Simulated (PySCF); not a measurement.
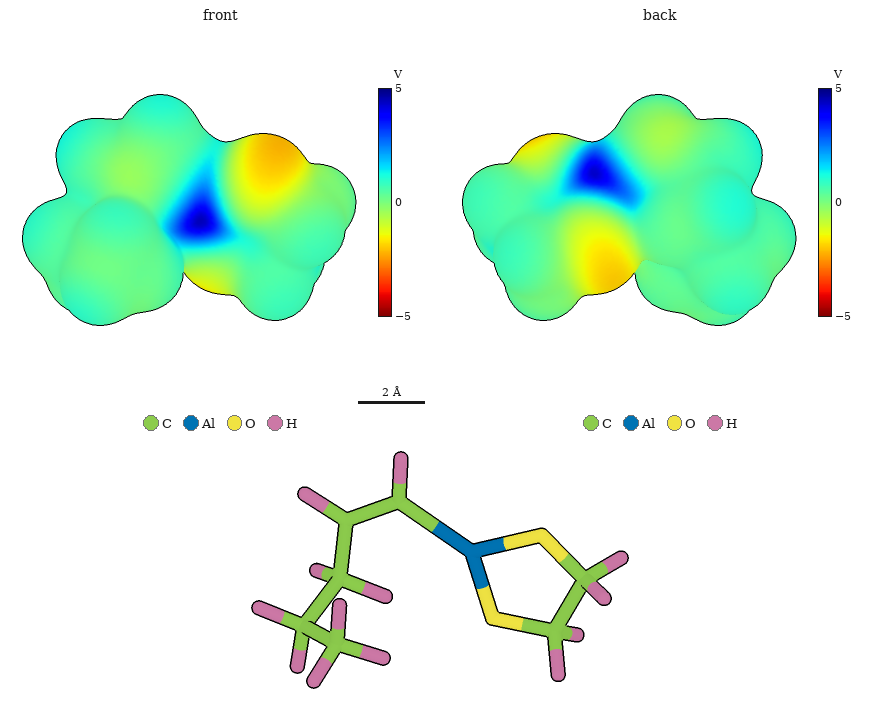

Figure. C₇H₁₃AlO₂ (SMILES CCC/C=[CH]\[Al]1[O]CC[O]1). The molecular electrostatic potential painted on the density surface at 0.004 e/bohr³, seen from the front and from behind; the colour scale runs from red (negative) to blue (positive). The bare structure is drawn below in the same view.

Geometry: GFN2-xTB.

All numbers below come from PBE0/pcSseg-1, SCF density, gas phase, non-relativistic (PySCF 2.14.0).

```xyz
23

C    -2.2550    0.7461    0.6589
C    -2.5724   -0.7424    0.6262
C    -1.4553   -1.5376   -0.0593
C    -1.3052   -1.1692   -1.4959
C    -0.2644   -0.4868   -1.9631
Al    1.1379    0.1192   -0.7500
O     1.5425   -0.0338    0.9088
C     2.7435    0.6225    1.2090
C     3.3473    1.2766   -0.0855
O     2.5053    1.0497   -1.1788
H    -2.9948    1.2865    1.2449
H    -2.2435    1.1592   -0.3478
H    -1.2720    0.9053    1.1028
H    -2.6875   -1.1114    1.6472
H    -3.5172   -0.9086    0.1025
H    -0.5048   -1.3242    0.4460
H    -1.6726   -2.6056    0.0277
H    -2.1184   -1.4793   -2.1479
H    -0.2133   -0.2323   -3.0167
H     2.5490    1.3956    1.9593
H     3.4517   -0.1013    1.6249
H     4.3313    0.8434   -0.2930
H     3.4631    2.3554    0.0630
```

> Which sites attract a positive test charge, and which a negative one?

A positive charge is drawn to the negative regions and a negative charge to the positive ones. The most negative region (about −2.1 V) lies over O10, the most positive (about +4.0 V) over Al6. O10 is a likely acceptor of a hydrogen bond.

Cost: the PBE0/pcSseg-1 NMR shielding run behind this (23 atoms in its input) needed 76 s (wall time) on one thread of Arm Neoverse V1, with a peak memory of 1.1 GiB. The host was shared with other jobs, which can slow a run.
